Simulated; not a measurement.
C$_{2}$H$_{6}$Cl$_{2}$Zr (SMILES [CH3][Zr]([CH3])([Cl])[Cl])

Input file:

```
crystal:
  periodic: [false, false, false]
  atoms:
    - {symbol: C, position_ang: [-0.942820, 1.129072, 0.994126]}
    - {symbol: C, position_ang: [1.262653, -0.314404, -1.207779]}
    - {symbol: Cl, position_ang: [-2.119011, -1.750251, -0.974508]}
    - {symbol: Cl, position_ang: [0.624326, -2.055556, 1.972198]}
    - {symbol: Zr, position_ang: [-0.320327, -0.815755, 0.213959]}
    - {symbol: H, position_ang: [-0.090183, 1.636457, 1.481678]}
    - {symbol: H, position_ang: [-1.756388, 1.041672, 1.735961]}
    - {symbol: H, position_ang: [-1.300584, 1.774179, 0.170666]}
    - {symbol: H, position_ang: [0.868404, 0.343903, -2.003697]}
    - {symbol: H, position_ang: [2.081579, 0.221598, -0.693502]}
    - {symbol: H, position_ang: [1.692349, -1.210916, -1.689103]}
basis:
  gaussian:
    orbitals: def2-TZVPD
hamiltonian:
  xc: pbe0
output: {forces: true, orbitals: {seedname: orbitals}}
```

Launched as:

```sh
dft run input.yaml --threads 2 --pin off --max-ram 5220MiB --events-out events.jsonl --progress --plain --runs-dir runs
```

Geometry: PBE0-D4/def2-SVP; core potentials replace the inner electrons of Zr.

Computed with an electronic-structure code, isolated molecule in a Gaussian basis; Kohn-Sham density functional theory, functional PBE0.

> What can the converged electron density and electron localisation function tell about the bonding?

C–Zr (2.19 Å): ρ is about 0.76 e/Å³ halfway; the ELF peaks at about 0.95 in the valence shell of C, 0.7 Å from its nucleus, and is about 0.50 at the midpoint.
C–H (1.10 Å): ρ is about 1.9 e/Å³ halfway; the ELF climbs to about 1 towards the hydrogen, as it does in any bond to H: a covalent bond by its length.

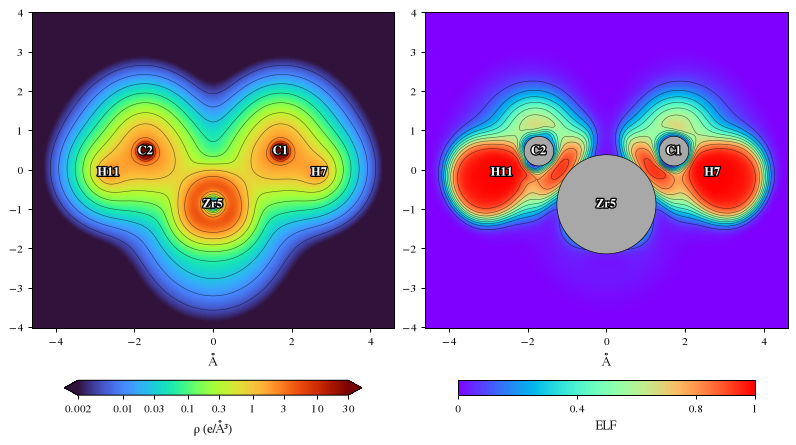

Computed electron density and electron localisation function on the plane of atoms Zr5, C1 and H7, in this order. Grey discs cover the atomic cores in the ELF map. 

Time and hardware: the run behind this (11 atoms in its input) took 8.1 s (wall time) on 2 threads of Intel Xeon Gold 6455B (Sapphire Rapids). The host was shared with other jobs. The program was a development build.
